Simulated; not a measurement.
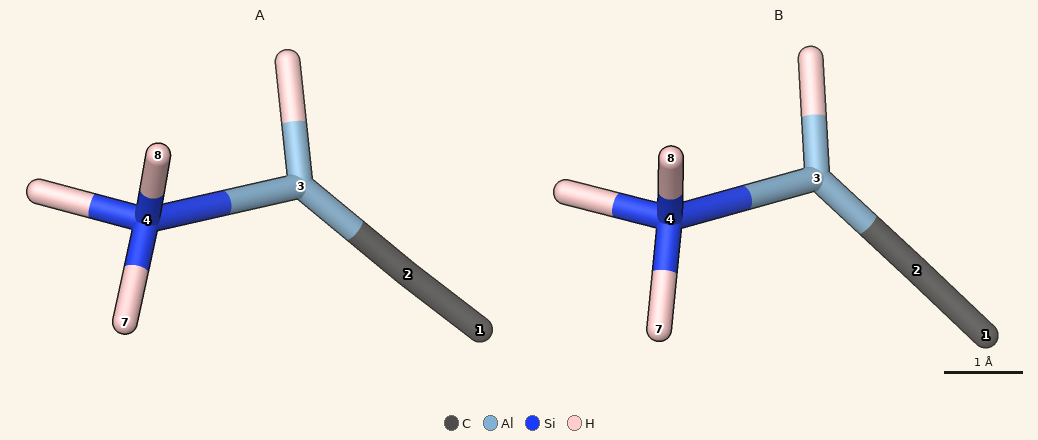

Two geometries of C2H4AlSi (charge −1), drawn at one scale. One is the start of a relaxation, the other its converged end. A stick model, seen at a tilt.

Method: RKS B3LYP-D4/def2-SVP. Set-up: no spin polarisation; force threshold 0.015 eV/Å; at most 40 steps.

**Which geometry has the lower energy?**

Structure B is the relaxed one. The run was meant to prepare an end point of a later path (torsion) calculation, from a guessed geometry; whether the relaxed structure still is that end point isn't judged here. The atom that moves furthest after the best rigid fit is an H atom (0.25 Å). By element the largest moves are H 0.25 Å, C 0.22 Å, Al 0.11 Å, Si 0.11 Å. Among the contacts that change: Al–C 1.887 → 1.837 Å, Al–H 1.650 → 1.612 Å, Al–Si 2.468 → 2.489 Å, C–C 1.251 → 1.268 Å. Among the angles between lasting bonds that change: Al–Si–H 124.8° → 113.8°, Al–Si–H 106.0° → 113.5°, Al–Si–H 124.0° → 116.8°. After 7 geometry steps the energy has fallen by 15.7 kJ/mol. Largest force component: 1.9 eV/Å at the start, 0.0045 eV/Å at the end.

Limits of the set-up: the basis has no diffuse functions, which an anion needs.

Cost: the B3LYP-D4/def2-SVP relaxation behind this (8 atoms in its input) took 27 s on one thread of Arm Neoverse V2, with a peak memory of 0.16 GiB. Command: `dft run input.yaml --threads 1 --pin off --max-ram 2048MiB --backend cpu --events-out ev --progress --plain --runs-dir out`. The host was shared with other jobs. The program was a development build.
